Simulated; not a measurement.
**Geometry relaxation, with input and output: TiHCl₃O**

System: TiHCl₃O, SMILES Cl[Ti](Cl)(Cl)O.
Method: PBE/def2-SVP, RKS.

The geometry comes from this level: PBE0-D4/def2-TZVP. Figures and captions count atoms from 1; the log counts them from 0 in places.

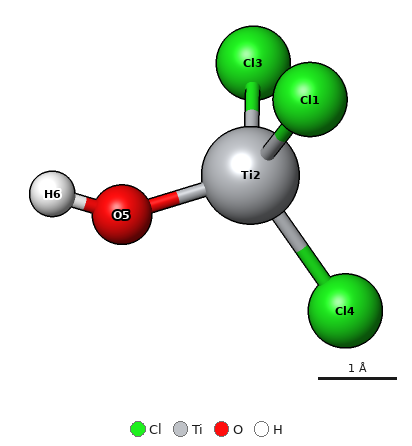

*The structure as given in the input (ball-and-stick view, seen at a tilt; atoms are numbered from 1 in the order of the input). Sticks mark near contacts.*

The input:
```yaml
crystal:
  periodic: [false, false, false]
  atoms:
    - {symbol: Cl, position_ang: [-1.629250, -0.831330, 1.360800]}
    - {symbol: Ti, position_ang: [-0.080580, -0.347470, -0.093680]}
    - {symbol: Cl, position_ang: [1.757320, -1.362960, 0.488070]}
    - {symbol: Cl, position_ang: [-0.693400, -0.978720, -2.087950]}
    - {symbol: O, position_ang: [0.191890, 1.375840, -0.087440]}
    - {symbol: H, position_ang: [0.454040, 2.144630, 0.420190]}
basis:
  gaussian: {orbitals: def2-SVP}
output: {orbitals: {seedname: orbitals}}
hamiltonian: {xc: {name: PBE}}
relax: {f_tol: 0.002}
```

Launched with:
```bash
dft run job.yaml --threads 1 --pin off --max-ram 3480MiB --events-out events.jsonl --progress --plain --runs-dir runs
```

The program's output:
```
The last accepted step is kept in runs//last_step.txt (removed where the run ends without a failure and the disk answers)
Functional definition: PBE
  name "PBE"
  parameter kappa = 0.804
  parameter beta = 0.06672455060314922
  exchange = pbe_x(kappa = kappa, mu = beta*pi^2/3)
  correlation = pbe_c(beta = beta)
1166 factors; their error is unknown
mean field evaluation 1: about -62707.8143 eV, gradient 6.0e1 eV
mean field evaluation 2: about -62563.2668 eV, gradient 2.4e2 eV
mean field evaluation 4: about -62681.6453 eV, gradient 1.4e2 eV
mean field evaluation 8: about -62714.3507 eV, gradient 7.3e-2 eV
mean field -62714.29894702 eV, -2304.7079770245 hartree, gradient 6.4e-6 eV, S^2 0.000000; 0 other end points of the search recorded, 0 dependent functions left out
the calculation of the forces begins
reference -62714.29905264 eV, -2304.7079809060 hartree; 41, 41 occupied and 63, 63 virtual orbitals, 1166 factors
relax step   1: F+E_penalty+E_count = -62714.29894702 eV  Δ(F+E_penalty+E_count) = +0.000e0 eV  max|allowed force component| = 6.325e-1 eV/Å  Δτ_max = 0.0000 Å  (52 SCF iters, accepted)
these checks for a lower state are left out or cut short: starts, cluster_reference, orbital_swaps, neighbouring_geometries, increment
1166 factors; their error is unknown
mean field evaluation 16: about -62714.3099 eV, gradient 4.4e-2 eV
mean field -62714.30986937 eV, -2304.7083784132 hartree, gradient 1.5e-5 eV, S^2 0.000000; 0 other end points of the search recorded, 0 dependent functions left out
the calculation of the forces begins
reference -62714.30997492 eV, -2304.7083822922 hartree; 41, 41 occupied and 63, 63 virtual orbitals, 1166 factors
relax step   2: F+E_penalty+E_count = -62714.30986937 eV  Δ(F+E_penalty+E_count) = -1.092e-2 eV  max|allowed force component| = 1.322e-1 eV/Å  Δτ_max = 0.0158 Å  (30 SCF iters, accepted)
these checks for a lower state are left out or cut short: starts, cluster_reference, orbital_swaps, neighbouring_geometries, increment
1166 factors; their error is unknown
mean field -62714.31038446 eV, -2304.7083973425 hartree, gradient 1.4e-5 eV, S^2 0.000000; 0 other end points of the search recorded, 0 dependent functions left out
the calculation of the forces begins
reference -62714.31048998 eV, -2304.7084012202 hartree; 41, 41 occupied and 63, 63 virtual orbitals, 1166 factors
relax step   3: F+E_penalty+E_count = -62714.31038446 eV  Δ(F+E_penalty+E_count) = -5.151e-4 eV  max|allowed force component| = 3.659e-2 eV/Å  Δτ_max = 0.0032 Å  (30 SCF iters, accepted)
these checks for a lower state are left out or cut short: starts, cluster_reference, orbital_swaps, neighbouring_geometries, increment
1166 factors; their error is unknown
mean field evaluation 32: about -62714.3109 eV, gradient 1.3e-4 eV
mean field -62714.31086693 eV, -2304.7084150729 hartree, gradient 1.3e-5 eV, S^2 0.000000; 0 other end points of the search recorded, 0 dependent functions left out
the calculation of the forces begins
reference -62714.31097245 eV, -2304.7084189507 hartree; 41, 41 occupied and 63, 63 virtual orbitals, 1166 factors
relax step   4: F+E_penalty+E_count = -62714.31086693 eV  Δ(F+E_penalty+E_count) = -4.825e-4 eV  max|allowed force component| = 1.882e-1 eV/Å  Δτ_max = 0.0198 Å  (30 SCF iters, accepted)
these checks for a lower state are left out or cut short: starts, cluster_reference, orbital_swaps, neighbouring_geometries, increment
1166 factors; their error is unknown
mean field -62714.31182703 eV, -2304.7084503562 hartree, gradient 1.6e-5 eV, S^2 0.000000; 0 other end points of the search recorded, 0 dependent functions left out
the calculation of the forces begins
reference -62714.31193256 eV, -2304.7084542341 hartree; 41, 41 occupied and 63, 63 virtual orbitals, 1166 factors
relax step   5: F+E_penalty+E_count = -62714.31182703 eV  Δ(F+E_penalty+E_count) = -9.601e-4 eV  max|allowed force component| = 1.306e-1 eV/Å  Δτ_max = 0.0256 Å  (30 SCF iters, accepted)
these checks for a lower state are left out or cut short: starts, cluster_reference, orbital_swaps, neighbouring_geometries, increment
1166 factors; their error is unknown
mean field -62714.31182982 eV, -2304.7084504585 hartree, gradient 1.4e-5 eV, S^2 0.000000; 0 other end points of the search recorded, 0 dependent functions left out
the calculation of the forces begins
reference -62714.31193530 eV, -2304.7084543348 hartree; 41, 41 occupied and 63, 63 virtual orbitals, 1166 factors
relax step   6: F+E_penalty+E_count = -62714.31182982 eV  Δ(F+E_penalty+E_count) = -2.786e-6 eV  max|allowed force component| = 1.640e-1 eV/Å  Δτ_max = 0.0547 Å  (29 SCF iters, accepted)
these checks for a lower state are left out or cut short: starts, cluster_reference, orbital_swaps, neighbouring_geometries, increment
1166 factors; their error is unknown
mean field -62714.31257602 eV, -2304.7084778810 hartree, gradient 2.0e-5 eV, S^2 0.000000; 0 other end points of the search recorded, 0 dependent functions left out
the calculation of the forces begins
reference -62714.31268157 eV, -2304.7084817596 hartree; 41, 41 occupied and 63, 63 virtual orbitals, 1166 factors
relax step   7: F+E_penalty+E_count = -62714.31257602 eV  Δ(F+E_penalty+E_count) = -7.462e-4 eV  max|allowed force component| = 6.968e-3 eV/Å  Δτ_max = 0.0126 Å  (29 SCF iters, accepted)
these checks for a lower state are left out or cut short: starts, cluster_reference, orbital_swaps, neighbouring_geometries, increment
1166 factors; their error is unknown
mean field -62714.31258577 eV, -2304.7084782390 hartree, gradient 2.1e-5 eV, S^2 0.000000; 0 other end points of the search recorded, 0 dependent functions left out
the calculation of the forces begins
reference -62714.31269131 eV, -2304.7084821177 hartree; 41, 41 occupied and 63, 63 virtual orbitals, 1166 factors
relax step   8: F+E_penalty+E_count = -62714.31258577 eV  Δ(F+E_penalty+E_count) = -9.743e-6 eV  max|allowed force component| = 1.480e-3 eV/Å  Δτ_max = 0.0037 Å  (24 SCF iters, accepted)
1166 factors; their error is unknown
mean field evaluation 64: about -62707.9232 eV, gradient 5.9e1 eV
```

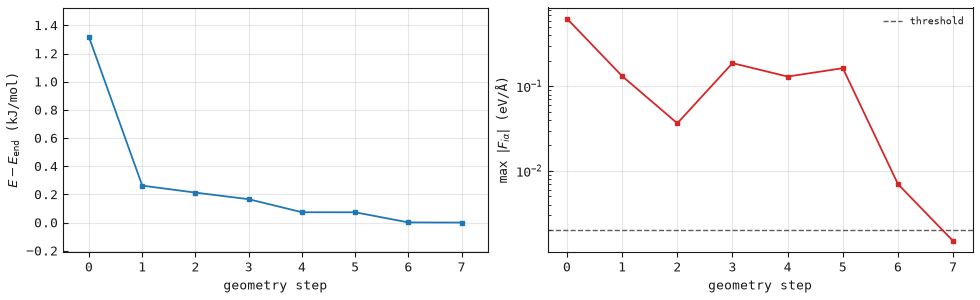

*Progress of the relaxation, step by step (the first geometry is step 0 here and step 1 in the log).*

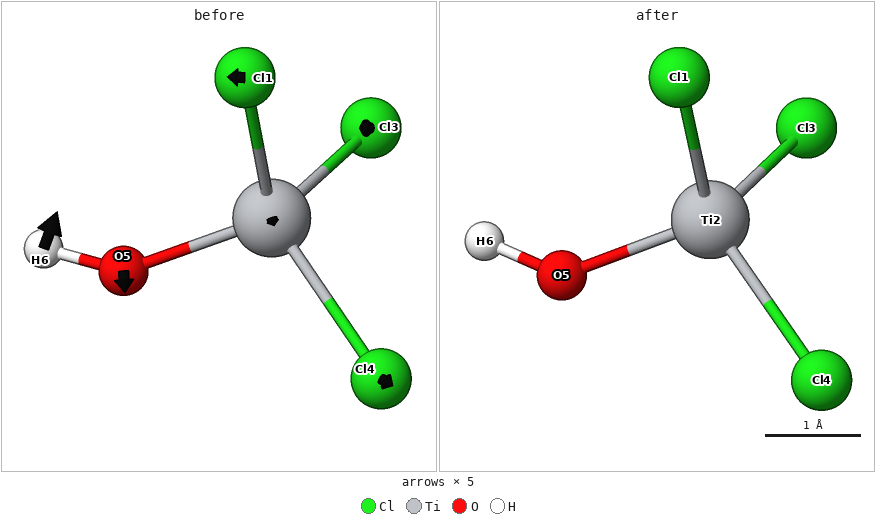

*Before (left) and after (right) the relaxation, at one scale (ball-and-stick view, seen at a tilt). The black arrows give the displacements, magnified 5 times.*

After 7 geometry steps the energy has fallen by 1.32 kJ/mol. Largest force component: 0.63 eV/Å at the start, 0.0015 eV/Å at the end. H6 moves most after the best rigid fit: 0.085 Å. By element the largest moves are H 0.085 Å, O 0.048 Å, Cl 0.039 Å, Ti 0.019 Å. Distances before and after: O5–H6 0.958 → 0.974 Å, Cl1–Ti2 2.179 → 2.192 Å, Ti2–O5 1.745 → 1.756 Å. Among the angles that change: Ti2–O5–H6 146.9° → 138.3°. (Atoms are counted from 1 in the order of the input.)

```
mean field -62714.31258577 eV, -2304.7084782390 hartree, gradient 2.1e-5 eV, S^2 0.000000; 1 other end points of the search recorded, 0 dependent functions left out
the calculation of the forces begins
reference -62714.31269131 eV, -2304.7084821177 hartree; 41, 41 occupied and 63, 63 virtual orbitals, 1166 factors
Total energy: -62714.31269131 eV, -2304.7084821177 hartree
Atom 0 at    -1.630777    -0.794950     1.375253 Å, force     0.000406     0.000071    -0.000433 eV/Å
Atom 1 at    -0.083899    -0.347518    -0.112189 Å, force     0.000456    -0.000247     0.001480 eV/Å
Atom 2 at     1.776240    -1.335145     0.496120 Å, force    -0.000562     0.000210    -0.000178 eV/Å
Atom 3 at    -0.703171    -1.000026    -2.111316 Å, force    -0.000271    -0.000207    -0.000881 eV/Å
Atom 4 at     0.185698     1.387821    -0.133598 Å, force    -0.000027     0.000004     0.000325 eV/Å
Atom 5 at     0.455929     2.089809     0.485719 Å, force    -0.000002     0.000169    -0.000313 eV/Å
Dipole moment:     0.128967     0.479021     0.206875 e Å
```

Trajectory as extended XYZ (Å, eV, eV/Å), 8 frames, from step=1 to step=8:
```
6
Properties=species:S:1:pos:R:3:forces:R:3 step=1 energy=-62714.29895
Cl   -1.6293   -0.8313    1.3608   -0.1593  -0.0355   0.1542
Ti   -0.0806   -0.3475   -0.0937   -0.0041  -0.0302   0.0018
Cl    1.7573   -1.3630    0.4881    0.1950  -0.0906   0.0627
Cl   -0.6934   -0.9787   -2.0880   -0.0643  -0.0544  -0.2157
O     0.1919    1.3758   -0.0874   -0.1871  -0.4218  -0.4374
H     0.4540    2.1446    0.4202    0.2198   0.6325   0.4344
6
Properties=species:S:1:pos:R:3:forces:R:3 step=2 energy=-62714.30987
Cl   -1.6387   -0.8300    1.3706   -0.0126   0.0011   0.0147
Ti   -0.0817   -0.3521   -0.0952   -0.0020  -0.0302   0.0092
Cl    1.7702   -1.3650    0.4921    0.0177  -0.0039   0.0069
Cl   -0.6977   -0.9808   -2.1030   -0.0055  -0.0018  -0.0201
O     0.1915    1.3751   -0.0897   -0.0503  -0.0974  -0.1278
H     0.4564    2.1527    0.4252    0.0528   0.1322   0.1171
6
Properties=species:S:1:pos:R:3:forces:R:3 step=3 energy=-62714.31038
Cl   -1.6393   -0.8278    1.3725    0.0007   0.0011   0.0000
Ti   -0.0822   -0.3541   -0.0964    0.0024  -0.0071   0.0129
Cl    1.7723   -1.3636    0.4933   -0.0002   0.0010   0.0002
Cl   -0.6986   -0.9809   -2.1061    0.0000   0.0001   0.0002
O     0.1911    1.3739   -0.0915   -0.0067   0.0191  -0.0366
H     0.4568    2.1525    0.4282    0.0037  -0.0143   0.0232
6
Properties=species:S:1:pos:R:3:forces:R:3 step=4 energy=-62714.31087
Cl   -1.6372   -0.8207    1.3726   -0.0025  -0.0029   0.0028
Ti   -0.0829   -0.3540   -0.1005    0.0245   0.1364   0.0106
Cl    1.7726   -1.3574    0.4936    0.0025  -0.0037   0.0014
Cl   -0.7000   -0.9875   -2.1074    0.0005   0.0003   0.0021
O     0.1903    1.3803   -0.1013   -0.0545  -0.1882  -0.0935
H     0.4572    2.1394    0.4429    0.0295   0.0580   0.0765
6
Properties=species:S:1:pos:R:3:forces:R:3 step=5 energy=-62714.31183
Cl   -1.6343   -0.8122    1.3735   -0.0019   0.0006   0.0029
Ti   -0.0832   -0.3514   -0.1047    0.0193   0.1306  -0.0056
Cl    1.7732   -1.3502    0.4948    0.0031  -0.0003   0.0015
Cl   -0.7013   -0.9933   -2.1086    0.0022   0.0013   0.0079
O     0.1883    1.3855   -0.1164   -0.0251  -0.1205  -0.0235
H     0.4573    2.1216    0.4614    0.0024  -0.0117   0.0169
6
Properties=species:S:1:pos:R:3:forces:R:3 step=6 energy=-62714.31183
Cl   -1.6291   -0.7884    1.3747   -0.0010  -0.0043  -0.0014
Ti   -0.0850   -0.3475   -0.1173    0.0134   0.0677   0.0135
Cl    1.7765   -1.3290    0.4959   -0.0006  -0.0044  -0.0013
Cl   -0.7051   -1.0082   -2.1135    0.0012   0.0059   0.0008
O     0.1851    1.3910   -0.1390    0.0517   0.0992   0.1407
H     0.4575    2.0820    0.4992   -0.0648  -0.1640  -0.1523
6
Properties=species:S:1:pos:R:3:forces:R:3 step=7 energy=-62714.31258
Cl   -1.6310   -0.7928    1.3754    0.0006  -0.0017   0.0008
Ti   -0.0839   -0.3477   -0.1124   -0.0017  -0.0004  -0.0070
Cl    1.7771   -1.3335    0.4959   -0.0007  -0.0015   0.0011
Cl   -0.7033   -1.0004   -2.1117    0.0011   0.0003   0.0041
O     0.1855    1.3877   -0.1349   -0.0006  -0.0018  -0.0008
H     0.4556    2.0867    0.4877    0.0014   0.0051   0.0019
6
Properties=species:S:1:pos:R:3:forces:R:3 step=8 energy=-62714.31259
Cl   -1.6308   -0.7950    1.3753    0.0004   0.0001  -0.0004
Ti   -0.0839   -0.3475   -0.1122    0.0005  -0.0002   0.0015
Cl    1.7762   -1.3351    0.4961   -0.0006   0.0002  -0.0002
Cl   -0.7032   -1.0000   -2.1113   -0.0003  -0.0002  -0.0009
O     0.1857    1.3878   -0.1336    0.0000   0.0000   0.0003
H     0.4559    2.0898    0.4857    0.0000   0.0002  -0.0003
```

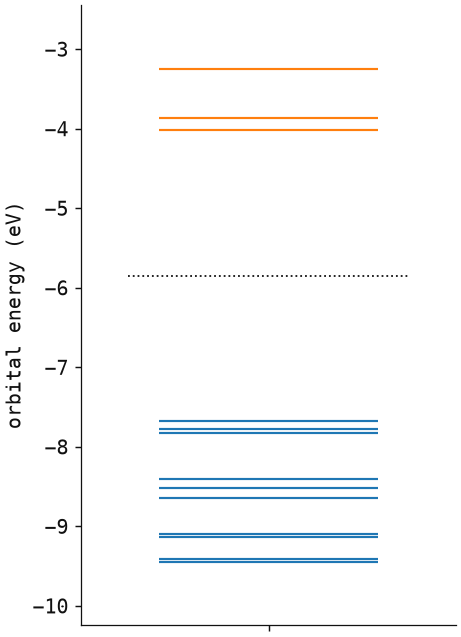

*Orbital energies near the frontier; the dotted line parts filled from empty levels, and levels within 0.02 eV of each other stand side by side.*

Highest filled −7.67 eV, lowest empty −4.02 eV, 3.65 eV apart.

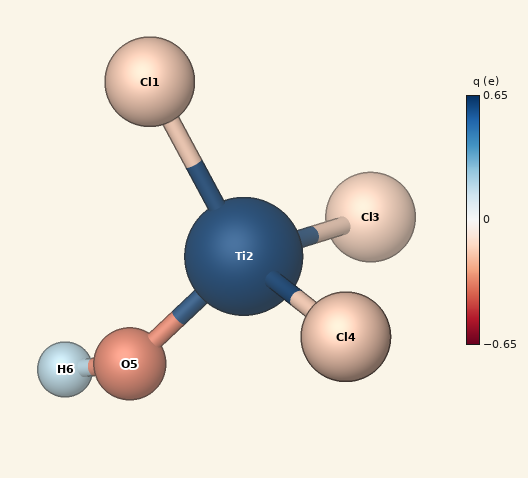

*Mulliken charges, as the colour of each atom (ball-and-stick view, seen at a tilt; atoms are numbered from 1 in the order of the input).*

By element: Cl −0.16, Ti +0.62, O −0.35 and H +0.22 e.

Summary:

| quantity | value |
| --- | --- |
| outcome | converged |
| total energy | −2304.708482 hartree |
| basis functions | 104 |
| largest force | 0.002 eV/Å |
| SCF solution under orbital rotations | stable |
| HOMO | −7.67 eV |
| LUMO | −4.02 eV |
| dipole moment | 2.58 D |
| hardware | 1 thread of Intel Xeon (Granite Rapids), 64 GiB of memory available, shared host |
| wall time | 21 s |
| peak memory | 0.17 GiB |
